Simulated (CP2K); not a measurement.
# PH (SMILES [PH]): UPade/SZV-MOLOPT-SR-GTH (core potential)

What is the energy change on altering one bond length of PH at UPade/SZV-MOLOPT-SR-GTH (core potential)? 

The calculation is run with CP2K 2026.2.

4 further runs of the same task are left out: 3 that didn't finish, 1 set aside as unsound or not needed.

## 1. Starting point

PH: 2 atoms, total charge 0, spin state triplet. As SMILES, `[PH]`. The coordinates come from a PBE0-D4/def2-TZVP relaxation.

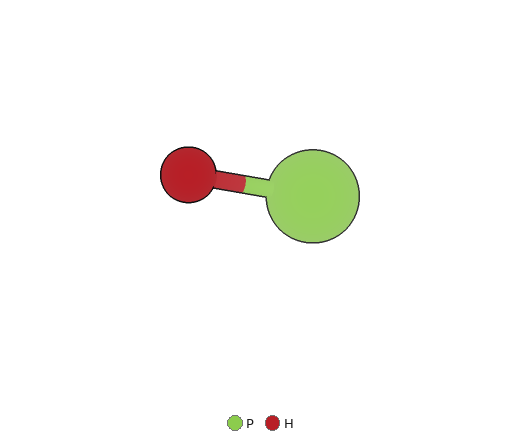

Viewed from a chosen angle; phosphorus green, hydrogen red.

## 2. A single-point energy at UPade/SZV-MOLOPT-SR-GTH (core potential)

molecule.inp

```
&GLOBAL
   PROJECT molecule
   RUN_TYPE ENERGY
   PRINT_LEVEL MEDIUM
&END GLOBAL

&FORCE_EVAL
   METHOD QUICKSTEP
   &DFT
      BASIS_SET_FILE_NAME BASIS_MOLOPT
      POTENTIAL_FILE_NAME GTH_POTENTIALS
      MULTIPLICITY 3
      UKS T
      &QS
         METHOD GPW
         EPS_DEFAULT 1.0E-10
      &END QS
      &MGRID
         CUTOFF 400
         REL_CUTOFF 50
         NGRIDS 4
      &END MGRID
      &POISSON
         PERIODIC NONE
         POISSON_SOLVER MULTIPOLE
      &END POISSON
      &SCF
         SCF_GUESS ATOMIC
         EPS_SCF 1.0E-06
         MAX_SCF 40
         &OT
            MINIMIZER DIIS
            PRECONDITIONER FULL_ALL
         &END OT
         &OUTER_SCF
            EPS_SCF 1.0E-06
            MAX_SCF 10
         &END OUTER_SCF
      &END SCF
      &XC
         &XC_FUNCTIONAL PADE
         &END XC_FUNCTIONAL
      &END XC
      &PRINT
         &MOMENTS
            PERIODIC F
            REFERENCE COM
            MAX_MOMENT 1
         &END MOMENTS
         &MO_CUBES
            NLUMO 5
            NHOMO -1
            WRITE_CUBE F
         &END MO_CUBES
         &HIRSHFELD OFF
         &END HIRSHFELD
      &END PRINT
   &END DFT
   &SUBSYS
      &CELL
         ABC 7 7 8.4
         PERIODIC NONE
      &END CELL
      &COORD
         P      3.500000     3.500000     3.485855
         H      3.500000     3.500000     4.914145
      &END COORD
      &KIND P
         BASIS_SET SZV-MOLOPT-SR-GTH-q5
         POTENTIAL GTH-PADE-q5
      &END KIND
      &KIND H
         BASIS_SET SZV-MOLOPT-SR-GTH-q1
         POTENTIAL GTH-PADE-q1
      &END KIND
   &END SUBSYS
&END FORCE_EVAL
```

Launch:

```
OMP_NUM_THREADS=1 cp2k.psmp -i molecule.inp -o molecule.out
```

What it wrote, cut to the lines that bear on the results:

```text
CP2K| version string:                                       CP2K version 2026.2
[...]
 GLOBAL| Method name                                                        CP2K
[...]
 GLOBAL| Run type                                                         ENERGY
[...]
 DFT| Spin unrestricted (spin-polarized) Kohn-Sham calculation               UKS
 DFT| Multiplicity                                                             3
[...]
 DFT| Charge                                                                   0
[...]
 FUNCTIONAL| PADE:
 QS| Method:                                                                 GPW
[...]
 QS| Density cutoff [a.u.]:                                                200.0
[...]
 QS| Relative density cutoff [a.u.]:                                        25.0
[...]
                             - Atoms:                                          2
[...]
                             - Spherical basis functions:                      5
[...]
 Number of electrons:                                                          4
[...]
     1 OT DIIS     0.15E+00    0.3     0.11518982        -6.9110661498 -6.91E+00
[...]
    14 OT DIIS     0.15E+00    0.4     0.00000056        -7.0329113163 -6.19E-12
  *** SCF run converged in    14 steps ***
[...]
  Overlap energy of the core charge distribution:               0.00000002333912
  Self energy of the core charge distribution:                -17.81133394572277
  Core Hamiltonian energy:                                      4.14545257318772
  Hartree energy:                                               8.57111236787978
  Exchange-correlation energy:                                 -1.93814233499056
  Total energy:                                                -7.03291131630671
[...]
                     Mulliken Population Analysis
 #  Atom  Element  Kind  Atomic population (alpha,beta) Net charge  Spin moment
       1     P        1         3.572078     1.515031    -0.087109     2.057047
       2     H        2         0.427922     0.484969     0.087109    -0.057047
 # Total charge and spin        4.000000     2.000000     0.000000     2.000000
[...]
  Dipole moment [Debye]
    X= -0.1557011E-06 Y= -0.4023295E-06 Z=  0.1268989E+01  Total=      1.2689894
[...]
 HOMO - LUMO gap [eV] :    3.418293
 ENERGY| Total FORCE_EVAL ( QS ) energy [hartree]             -7.032911316306713
[...]
```

It took 6.3 s on 1 thread of Arm Neoverse V1, shared host; peak memory 0.45 GiB.

## 3. The distorted shape, same level

calc.inp

```
&FORCE_EVAL
 METHOD QUICKSTEP
 &DFT
  BASIS_SET_FILE_NAME BASIS_MOLOPT
  POTENTIAL_FILE_NAME GTH_POTENTIALS
  CHARGE 0
  MULTIPLICITY 3
  UNRESTRICTED_KOHN_SHAM T
  &QS
   METHOD GPW
   EPS_DEFAULT 1.0E-10
  &END
  &MGRID
   CUTOFF 400
   REL_CUTOFF 50
   NGRIDS 4
  &END
  &POISSON
   PERIODIC NONE
   POISSON_SOLVER MULTIPOLE
  &END
  &SCF
   SCF_GUESS ATOMIC
   EPS_SCF 1.0E-06
   MAX_SCF 50
   &OT ON
    MINIMIZER DIIS
    PRECONDITIONER FULL_ALL
   &END
   &OUTER_SCF
    EPS_SCF 1.0E-06
    MAX_SCF 5
   &END
  &END
  &XC
   &XC_FUNCTIONAL PADE
   &END
  &END
  &PRINT
   &MOMENTS
    PERIODIC F
    REFERENCE COM
    MAX_MOMENT 1
   &END
   &MO_CUBES
    NLUMO 1
    NHOMO -1
    WRITE_CUBE F
   &END
   &HIRSHFELD OFF
   &END
  &END
 &END
 &SUBSYS
  &CELL
   ABC [angstrom] 7 7 8.6
   PERIODIC NONE
  &END
  &COORD
   P      0.000000     0.000000    -0.228820
   H      0.000000     0.000000     1.413680
  &END
  &TOPOLOGY
   &CENTER_COORDINATES
   &END
  &END
  &KIND P
   BASIS_SET SZV-MOLOPT-SR-GTH-q5
   POTENTIAL GTH-PADE-q5
  &END
  &KIND H
   BASIS_SET SZV-MOLOPT-SR-GTH-q1
   POTENTIAL GTH-PADE-q1
  &END
 &END
&END

&GLOBAL
 PROJECT calc
 RUN_TYPE ENERGY
 PRINT_LEVEL MEDIUM
&END
```

Launch:

```
OMP_NUM_THREADS=1 cp2k.psmp calc.inp > calc.out
```

What it wrote, cut to the lines that bear on the results:

```text
CP2K| version string:                                       CP2K version 2026.2
[...]
 GLOBAL| Method name                                                        CP2K
[...]
 GLOBAL| Run type                                                         ENERGY
[...]
 DFT| Spin unrestricted (spin-polarized) Kohn-Sham calculation               UKS
 DFT| Multiplicity                                                             3
[...]
 DFT| Charge                                                                   0
[...]
 FUNCTIONAL| PADE:
 QS| Method:                                                                 GPW
[...]
 QS| Density cutoff [a.u.]:                                                200.0
[...]
 QS| Relative density cutoff [a.u.]:                                        25.0
[...]
                             - Atoms:                                          2
[...]
                             - Spherical basis functions:                      5
[...]
 Number of electrons:                                                          4
[...]
     1 OT DIIS     0.15E+00    0.3     0.13767101        -6.8906199820 -6.89E+00
[...]
    15 OT DIIS     0.15E+00    0.4     0.00000048        -7.0260550843 -7.02E-12
  *** SCF run converged in    15 steps ***
[...]
  Overlap energy of the core charge distribution:               0.00000000009584
  Self energy of the core charge distribution:                -17.81133394572277
  Core Hamiltonian energy:                                      4.10761355294583
  Hartree energy:                                               8.59050694545509
  Exchange-correlation energy:                                 -1.91284163711158
  Total energy:                                                -7.02605508433759
[...]
                     Mulliken Population Analysis
 #  Atom  Element  Kind  Atomic population (alpha,beta) Net charge  Spin moment
       1     P        1         3.588098     1.512034    -0.100132     2.076064
       2     H        2         0.411902     0.487966     0.100132    -0.076064
 # Total charge and spin        4.000000     2.000000     0.000000     2.000000
[...]
  Dipole moment [Debye]
    X=  0.5519073E-07 Y=  0.4659564E-07 Z=  0.1162969E+01  Total=      1.1629690
[...]
 HOMO - LUMO gap [eV] :    3.434983
 ENERGY| Total FORCE_EVAL ( QS ) energy [hartree]             -7.026055084337588
[...]
```

It took 6.9 s on 1 thread of Arm Neoverse V1, shared host; peak memory 0.45 GiB.

## 4. Results

At UPade/SZV-MOLOPT-SR-GTH (core potential):

| quantity | value |
| --- | --- |
| first shape: total energy | -7.03291 Eh |
| first shape: dipole moment | 1.27 D |
| first shape: HOMO energy (highest over α and β) | -5.12 eV |
| first shape: LUMO energy (lowest over α and β) | -3.05 eV |
| first shape: ⟨S²⟩ | 2.002 |
| distorted shape: total energy | -7.02606 Eh |
| distorted shape: dipole moment | 1.16 D |
| distorted shape: HOMO energy (highest over α and β) | -4.95 eV |
| distorted shape: LUMO energy (lowest over α and β) | -2.87 eV |
| distorted shape: ⟨S²⟩ | 2.004 |
| energy change with the P1–H2 bond stretched from 1.428 to 1.643 Å | 0.187 eV |

What this shows: With the P1–H2 bond stretched from 1.428 to 1.643 Å the energy rises by 0.19 eV (18.0 kJ/mol). The first shape isn't relaxed at this level, so the change isn't measured from a minimum. The minimal basis adds a large error of its own.
